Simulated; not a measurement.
**Single-point calculation of GaN**

- system: GaN (slab, 8 atoms in the cell)
- method: DFT, LDA, all-electron PAW with datasets made for the crystal, scalar-relativistic, no spin polarisation

It belongs to a series of runs on one base structure; here: crystal datasets. Figures and captions count atoms from 1; the log counts them from 0 in places.

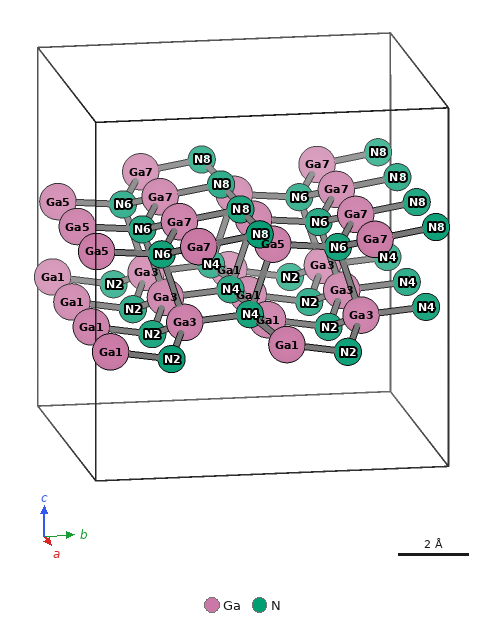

**Figure 1.** The input geometry (ball-and-stick view of the 3 × 2 repeat of the cell, with the vacuum cut short, seen slightly off an axis; atoms are numbered from 1 in the order of the input).

Results in brief

| quantity | value |
| --- | --- |
| outcome | converged |
| electrons in bands (core shells apart) | 72 |
| free energy | −217217.1491 eV |
| Fermi energy | −0.110 eV |
| gap on the k-point mesh | 2.01 eV |
| largest force (length of the vector) | 0.020 eV/Å |
| hardware | 3 threads of Arm Neoverse V1, 24 GiB of memory available, shared host |
| wall time | 64 s (CPU time 3.1 min) |
| peak memory | 2.2 GiB |

The input
```yaml
crystal:
  lattice:
    - [3.1516728568, 0.0, 0.0]
    - [0.0, 5.1380245888, 0.0]
    - [0.0, 0.0, 19.6392]
  atoms:
    - { symbol: Ga, position: [0.0, 0.0836996701, 0.4237263035] }
    - { symbol: "N", position: [0.0, 0.4294104314, 0.4090859379] }
    - { symbol: Ga, position: [0.5, 0.5592037065, 0.4440537786] }
    - { symbol: "N", position: [0.5, 0.9276840981, 0.4523548405] }
    - { symbol: Ga, position: [0.5, 0.059204735, 0.5559463162] }
    - { symbol: "N", position: [0.5, 0.4276850967, 0.5476451745] }
    - { symbol: Ga, position: [0.0, 0.5837007103, 0.5762737902] }
    - { symbol: "N", position: [0.0, 0.9294115519, 0.5909138586] }
kpoints:
  mp_grid: { grid: [8, 5, 1] }
scf:
  occupations: { method: fermi_dirac, width: 0.02 }
hamiltonian:
  xc: lda
  pseudopotentials: { kind: all_electron, datasets: crystal }
output:
  forces: true
  stress: true
  eigenvalues: true
efield:
  axis: 3
  amplitude: 0
  dipole_correction: true
```

Launch command:
```bash
dft run input.yaml --threads 3 --pin off --max-ram 8192MiB --backend cpu --events-out ev --progress --plain --runs-dir out
```

The program's output
```
hamiltonian.pseudopotentials.datasets: crystal makes datasets for this crystal and solves the spheres of its atoms anew in each pass: cutoff 520.0 eV, the density's 2080.0 eV; recipe 9d16cc7af1ec.33, for an error of 0.50 meV an atom under PBE, 4.0 meV for the cell; an energy difference from a run of another recipe may be off by several times the error for the cell, under r2SCAN by more, where some 0.1 meV an atom stays at smaller errors; N in spheres of 0.799 Å, 5 of its electrons in bands; Ga in spheres of 0.995 Å, 13 of its electrons in bands, 8 on its site; only band paths and densities of states list, in semicore columns, the levels of the semicore shells that are solved separately: 3s of Ga, 3p of Ga
Engine: dft, aarch64-unknown-linux-gnu
Pseudopotentials: kind: all_electron
Pseudopotential: Ga, paw, valence charge 21, recommended cutoff 520 eV (normal), crystal/all_electron/lda/scalar/gaussian/Ga, Koelling and Harmon's equation, gaussian nucleus
Pseudopotential: N, paw, valence charge 5, recommended cutoff 520 eV (normal), crystal/all_electron/lda/scalar/gaussian/N, Koelling and Harmon's equation, gaussian nucleus
Functional definition: SPW92
  exchange = slater_x
  correlation = pw_c
Crystal: 8 atoms, lattice volume = 318.025 Å³
Basis set: ecut = 520 eV, 8509 PW (Γ)
Bands: 44, of which v1, the nominal top of the filled ones, is band 36 counted from 1 (35 counted from 0)
Symmetry: 2 space group operations
k-points: 15 of 40 (time reversal used)
Non-local potential: Ga, projectors of the file, l = 0: 1, l = 1: 1, l = 2: 2
Non-local potential: N, projectors of the file, l = 0: 1, l = 1: 1
PAW form: soft (Blöchl's): semilocal exchange-correlation on the pseudo side does not see the compensation charge
PAW one-centre angular grid: Ga, 590 points (default); XC on its mesh's 1809 points in the sphere
PAW one-centre angular grid: N, 110 points (default); XC on its mesh's 1881 points in the sphere
Initial density: superposition of atomic densities (neutral atoms: chi_scale 0, normalization atom)
Initial wavefunctions: pseudopotential atomic-orbital guess
Functional: x = slater, c = lda
iter 1 solved again at ethr=4.64e-2 eV; its pass at ethr=1.00e-1 eV (dr2=3.34e1 eV) is discarded
SCF iter   1: F=—  HF=-217226.815967 eV  |F-HF|=—  |Δ(HF+E_count)|=         —  Δρ=9.30e-2  dr2=3.42e1  ethr=4.64e-2  p=-0.000 e·Å  D=-1.33e-13 V/Å  ΔV_dip=0.00 eV  dr2_dipole=4.03e-11  V_vac-E_F(+/−)=9.02/9.02 eV  ⟨swp⟩=2.0  Hψ=3318  notcnv=0
efield: sawtooth ramp at fractional position 0.9500 (placed from the atoms, in the widest stretch of the axis that holds none; the zero of the levels goes with the place), width 0.1000; the density the first Hamiltonian is built on has a dipole p = -0.000 e·Å; the dipole correction subtracts the counter field D = -1.33e-13 V/Å, which shifts the + side's vacuum level by +0.00 eV against the − side's; the planar-averaged density in the ramp window peaks in size at 3.3e-8 e/Å³
preconditioner: auto → Resta (q_TF=auto, 2.130 Å⁻¹)  ε∞=2.3  [insulator: Δε(μ)=4.026 eV  Ē_g=15.741 eV  σ=0.020 eV  W_gap=1.00  n_scr=44 (ndim 8)  ℏωp=17.7 eV  f_vac=0.647  D(μ)=0.00/eV (n_scr^D=0)  ε∞_Penn≈2.3  vacuum switching on, ρ_ref=1.8e-2 e/Å³]
iter 2 solved again at ethr=3.03e-3 eV; its pass at ethr=4.64e-2 eV (dr2=2.19e0 eV) is discarded
SCF iter   2: F=—  HF=-217217.900388 eV  |F-HF|=—  |Δ(HF+E_count)|=    8.92e0  Δρ=3.57e-2  dr2=2.20e0  ethr=3.03e-3  p=0.000 e·Å  D=2.60e-6 V/Å  ΔV_dip=-0.00 eV  dr2_dipole=1.76e-11  V_vac-E_F(+/−)=5.57/5.57 eV  ⟨swp⟩=4.2  Hψ=3090  notcnv=0  defer=16
SCF iter   3: F=—  HF=-217217.273372 eV  |F-HF|=—  |Δ(HF+E_count)|=   6.27e-1  Δρ=1.25e-2  dr2=3.72e-1  ethr=3.03e-3  p=0.000 e·Å  D=1.53e-6 V/Å  ΔV_dip=-0.00 eV  dr2_dipole=1.64e-11  V_vac-E_F(+/−)=5.64/5.64 eV  ⟨swp⟩=4.1  Hψ=1650  notcnv=0  defer=10
SCF iter   4: F=—  HF=-217217.211148 eV  |F-HF|=—  |Δ(HF+E_count)|=   6.22e-2  Δρ=9.22e-3  dr2=3.07e-1  ethr=5.16e-4  p=0.000 e·Å  D=3.56e-6 V/Å  ΔV_dip=-0.00 eV  dr2_dipole=3.37e-10  V_vac-E_F(+/−)=5.13/5.13 eV  ⟨swp⟩=5.8  Hψ=1903  notcnv=0  defer=11
SCF iter   5: F=—  HF=-217217.144039 eV  |F-HF|=—  |Δ(HF+E_count)|=   6.71e-2  Δρ=1.14e-3  dr2=3.04e-3  ethr=4.27e-4  p=0.000 e·Å  D=9.04e-7 V/Å  ΔV_dip=-0.00 eV  dr2_dipole=1.51e-12  V_vac-E_F(+/−)=5.02/5.02 eV  ⟨swp⟩=4.5  Hψ=1605  notcnv=0  defer=8
SCF iter   6: F=—  HF=-217217.148977 eV  |F-HF|=—  |Δ(HF+E_count)|=   4.94e-3  Δρ=4.18e-4  dr2=4.75e-4  ethr=4.23e-6  p=0.000 e·Å  D=1.35e-6 V/Å  ΔV_dip=-0.00 eV  dr2_dipole=5.53e-13  V_vac-E_F(+/−)=5.02/5.02 eV  ⟨swp⟩=4.1  Hψ=1926  notcnv=0  defer=10
SCF iter   7: F=—  HF=-217217.149036 eV  |F-HF|=—  |Δ(HF+E_count)|=   5.93e-5  Δρ=1.56e-4  dr2=1.05e-4  ethr=6.59e-7  p=0.000 e·Å  D=1.32e-6 V/Å  ΔV_dip=-0.00 eV  dr2_dipole=1.49e-12  V_vac-E_F(+/−)=5.00/5.00 eV  ⟨swp⟩=3.7  Hψ=1278  notcnv=0  defer=2
SCF iter   8: F=—  HF=-217217.149054 eV  |F-HF|=—  |Δ(HF+E_count)|=   1.72e-5  Δρ=5.23e-5  dr2=6.44e-6  ethr=1.45e-7  p=0.000 e·Å  D=2.06e-6 V/Å  ΔV_dip=-0.00 eV  dr2_dipole=8.89e-12  V_vac-E_F(+/−)=4.98/4.98 eV  ⟨swp⟩=3.7  Hψ=1384  notcnv=0  defer=3
SCF iter   9: F=—  HF=-217217.149052 eV  |F-HF|=—  |Δ(HF+E_count)|=   1.97e-6  Δρ=1.23e-5  dr2=4.91e-7  ethr=8.95e-9  p=0.000 e·Å  D=1.26e-6 V/Å  ΔV_dip=-0.00 eV  dr2_dipole=5.53e-12  V_vac-E_F(+/−)=4.98/4.98 eV  ⟨swp⟩=3.1  Hψ=1640  notcnv=0  defer=1
SCF iter  10: F=—  HF=-217217.149052 eV  |F-HF|=—  |Δ(HF+E_count)|=   1.39e-7  Δρ=5.13e-6  dr2=6.73e-8  ethr=6.82e-10  p=0.000 e·Å  D=2.45e-6 V/Å  ΔV_dip=-0.00 eV  dr2_dipole=3.24e-11  V_vac-E_F(+/−)=4.98/4.98 eV  ⟨swp⟩=3.1  Hψ=1705  notcnv=0  defer=1
SCF iter  11: F=-217217.149052 eV  HF=-217217.149052 eV  |F-HF|=8.53e-9  |Δ(HF+E_count)|=   4.22e-8  Δρ=1.83e-6  dr2=9.53e-9  ethr=9.35e-11  p=0.000 e·Å  D=1.21e-6 V/Å  ΔV_dip=-0.00 eV  dr2_dipole=7.91e-12  V_vac-E_F(+/−)=4.98/4.98 eV  ⟨swp⟩=3.0  Hψ=1741  notcnv=0
SCF 1 converged in 11 iterations: F = -217217.149058 eV  dr2 = 9.53e-9
  Residual-converged pass: ⟨swp⟩=2.0  Hψ=1120  notcnv=0  max |occ|·‖R‖ = 6.0e-6 eV (tolerance 6.7e-6 eV)  dr2=9.62e-9  dr2_onsite=5.71e-9  max |Δocc| = 0.0e0
  greatest PAW one-centre occupation: 0.969 electrons in one spin orbital (limit 2), on the Ga atom at site 2 (counted from 0), in its partial waves of l = 2
```

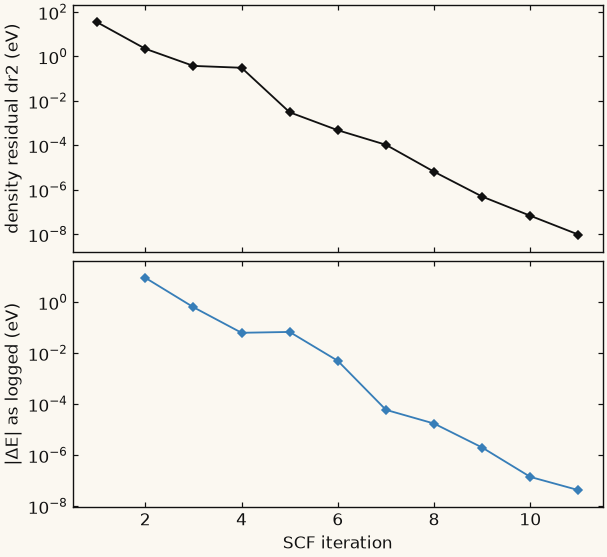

**Figure 2.** Convergence of the self-consistent field: density residual dr2 and size of the energy change against the SCF iteration. The residual falls at every step.

```
SCF converged after 11 iterations
Free energy (F): -217217.149058 eV
Harris-Foulkes:  -217217.149058 eV  (|F-HF|=8.53e-9)
Internal energy: -217217.149058 eV  (E = F + TS)
E sigma→0 (E₀):  -217217.149058 eV
Past the cutoff: the bands carry plane waves up to 1.75 times it, of which those up to 1.5 times it add -0.000245 eV an atom, each by itself; the spheres take 0.000346 eV an atom off the energy for waves past 1.75 times it
By the cutoff:   a pressure is off by up to 0.006 GPa (1.2 times the spheres' own share and the shells' term, over an atom's volume, and 0.004 GPa: a bound that held against runs at twice the plane waves)
Past the cutoffs: a stress includes 0.0005 GPa for waves and charges beyond them, in addition to the slope of what the spheres take
In the spheres:  the bands' charges fall short by 3.0e-6 e at most (sound up to 1e-3), those of shells solved beside the bands by 1.4e-7 e (sound up to 5e-4)
Fermi energy:    -0.109728 eV
Dipole field:    D = 0.000004 V/Å  (p = 0.000008 e·Å, saw-weighted, corrected)
Work function:   Φ+ = 4.9826 eV   Φ− = 4.9827 eV
Levels:          The Fermi level and band energies are counted from a zero that moves with the ramp; work functions are not
--- Per-component energies (eV) ---
  E_band       = -797.548451
  E_kinetic    = 1244.273976
  E_local      = -134476.197663  (includes V_loc(G=0)·N_el)
  E_nonlocal   = 570.286728
  E_hartree    = 65911.386595
  E_xc         = -505.319458
  E_vxc        = -629.566012  (∫ρ·V_xc dr)
  E_paw        = -226379.589674  (= ΣΔE_a)
  E_vpaw       = -33374.640229  (= ΣTr[D̂ρ^β])
  E_efield     = 0.000000  (sawtooth field / dipole correction)
  E_vefield    = -0.000000  (∫n·V_field dr)
  E_ewald      = 42372.484979
  E_smearing   = -0.000000  (= −TS)
  E_closure    = 34045.525459  (closes the sum)
  Σ components = -217217.149058   (vs F -217217.149058, Δ=-2.91e-11)
  The terms above E_closure are by the made datasets' own strengths, without shells solved beside the bands.
--- Forces (eV/Å), atoms counted from 1 ---
  atom   1  Ga     0.00000000    -0.00961499    -0.00915416
  atom   2  N      0.00000000     0.00417061    -0.01921478
  atom   3  Ga     0.00000000     0.00357103     0.01403948
  atom   4  N      0.00000000     0.00189124     0.00854829
  atom   5  Ga     0.00000000     0.00358072    -0.01408485
  atom   6  N      0.00000000     0.00187679    -0.00853172
  atom   7  Ga     0.00000000    -0.00962626     0.00913110
  atom   8  N      0.00000000     0.00415106     0.01927492
  max |Σ_I F_I| component: 8.28e-6 eV/Å
--- Stress (GPa, compression-positive) ---
        2.372444       0.000000       0.000000
        0.000000       2.260649      -0.000028
        0.000000      -0.000028       0.024791
  P = ⅓ Tr σ = 1.5526 GPa (15.526 kbar)
  It holds what live shells' own plane waves past their cutoff add
--- Band table (eV; the first three rows and the last of 15) ---
  k-point 0: bands = ["-17.1598", "-16.7029", "-16.2109", "-16.1260", "-14.9626", "-14.9507", "-14.8608", "-14.8134", "-14.7990", "-14.7853", "-14.7740", "-14.7269", "-14.6775", "-14.6753", "-14.3294", "-14.3212", "-14.2523", "-14.2326", "-14.1826", "-14.1229", "-14.1204", "-13.4071", "-12.6611", "-12.1181", "-8.1489", "-6.7910", "-5.8267", "-4.1445", "-3.8692", "-3.0876", "-2.5439", "-1.9912", "-1.6585", "-1.4751", "-1.2888", "-1.1743", "0.8765", "2.3795", "4.0926", "4.2060"]
  k-point 1: bands = ["-17.0564", "-16.6585", "-16.2219", "-16.1331", "-14.9523", "-14.9410", "-14.8607", "-14.8242", "-14.7943", "-14.7870", "-14.7813", "-14.7537", "-14.6558", "-14.6509", "-14.3420", "-14.3344", "-14.2497", "-14.2384", "-14.1812", "-14.1279", "-14.1272", "-13.3701", "-13.0471", "-12.3451", "-7.4512", "-6.7715", "-5.1606", "-4.6683", "-3.7076", "-2.9749", "-2.4821", "-2.3652", "-1.8865", "-1.8518", "-1.3543", "-1.1413", "1.4762", "2.4349", "3.7039", "3.9796"]
  k-point 2: bands = ["-16.8145", "-16.6351", "-16.2258", "-16.1702", "-14.9334", "-14.9278", "-14.8595", "-14.8463", "-14.8015", "-14.7891", "-14.7819", "-14.7756", "-14.6204", "-14.6104", "-14.3637", "-14.3603", "-14.2427", "-14.2377", "-14.1363", "-14.1358", "-14.1157", "-13.7580", "-13.1293", "-12.7866", "-6.4099", "-6.0982", "-5.3845", "-4.1985", "-3.6655", "-3.2832", "-2.8735", "-2.5447", "-2.1048", "-1.7958", "-1.7818", "-1.3802", "2.2368", "2.4703", "3.6796", "3.8115"]
  k-point 14: bands = ["-16.3991", "-16.3502", "-16.0225", "-16.0224", "-14.9269", "-14.9241", "-14.9216", "-14.9110", "-14.7800", "-14.7744", "-14.5678", "-14.5590", "-14.4184", "-14.3725", "-14.2871", "-14.2848", "-14.2393", "-14.2334", "-14.1462", "-14.1376", "-13.0530", "-12.7779", "-12.3786", "-12.2434", "-7.7803", "-7.7589", "-7.6794", "-7.3268", "-3.6580", "-3.6580", "-3.3631", "-3.2074", "-2.9517", "-2.8897", "-1.6342", "-1.6017", "2.3096", "2.7827", "4.0646", "4.6958"]
```
